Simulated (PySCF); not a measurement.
C₅H₁₄B₂O₂ (SMILES BOB(C)O[C@H](C)CC)

Input

```
{"job": {"kind": "nmr", "xc": "PBE0", "basis": "pcSseg-1"}, "charge": 0, "multiplicity": 1}
B      2.072666     1.703392     0.988210
O      1.766177     0.599044     0.378054
B      1.367808    -0.503320    -0.249553
C      2.387101    -1.333372    -1.161934
O      0.104858    -0.979663    -0.140537
C     -0.929252    -0.362708     0.608513
C     -1.611735    -1.439091     1.451366
C     -1.922842     0.307116    -0.349823
C     -1.295209     1.464755    -1.116488
H      2.494802     1.665539     2.092910
H      1.929671     2.740414     0.435207
H      1.883117    -2.142738    -1.679281
H      3.183251    -1.764556    -0.560343
H      2.859551    -0.694694    -1.903709
H     -0.500032     0.403861     1.271303
H     -2.410810    -1.003157     2.045107
H     -0.889167    -1.905378     2.116475
H     -2.026611    -2.204988     0.801126
H     -2.773221     0.667190     0.232070
H     -2.281651    -0.446443    -1.053170
H     -0.931750     2.225512    -0.428480
H     -0.455849     1.111778    -1.711298
H     -2.025629     1.918490    -1.782709
```

Run with:

```sh
OMP_NUM_THREADS=1 python probes_run.py task.json out
```

Geometry: GFN2-xTB.

Method: PySCF 2.14.0, PBE0/pcSseg-1, SCF density, gas phase, non-relativistic.

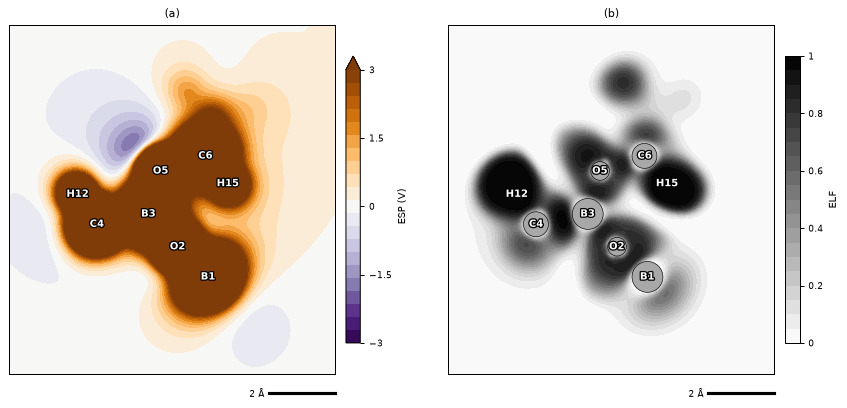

Figure 1. (a) electrostatic potential; (b) electron localisation function on the plane of atoms O2, B3 and O5. Grey discs cover the atomic cores in the ELF map.

Question: What does the map show?

Answer:
- The section cuts through B, O, C and H sites.
- B–O (1.30 Å): the ELF peaks at about 0.90 between the atoms, as expected for a short, strongly polar bond.
- C–O (1.42 Å): the ELF peaks at about 0.90 between the atoms: a shared but strongly polarised pair.
- C–B (1.60 Å): the ELF peaks at about 1 between the atoms: localised, covalent bonding.
- C–H (1.08 Å): the ELF climbs to about 1 towards the hydrogen, as it does in any bond to H (an ordinary covalent bond to hydrogen).
- B–O (1.35 Å): the ELF peaks at about 0.90 between the atoms (a polar covalent bond).
- The ELF also peaks beside O5, away from the bonds: lone-pair regions.
- In this plane, outside the dense part of the molecule, the potential is most negative (−1.8 V) near O5.

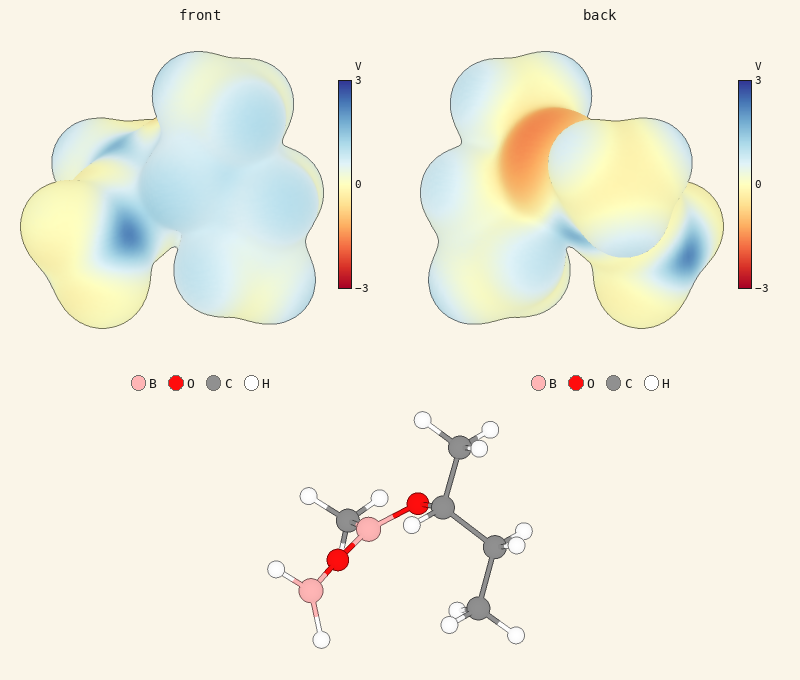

Figure 2. The electrostatic potential painted on the density surface at 0.004 e/bohr³, seen from the front and from behind; red is negative and blue positive. The bare structure is drawn below in the same view.

Question: Describe the electrostatic potential map.

Answer: The most negative region (about −1.5 V) lies over O5, the most positive (about +2.0 V) over B1. O5 is a likely acceptor of a hydrogen bond.

Time and hardware: the PBE0/pcSseg-1 NMR shielding run behind this (23 atoms in its input) needed 58 s of wall time on one thread of Arm Neoverse V2, with a peak memory of 1.1 GiB. The host was shared with other jobs.
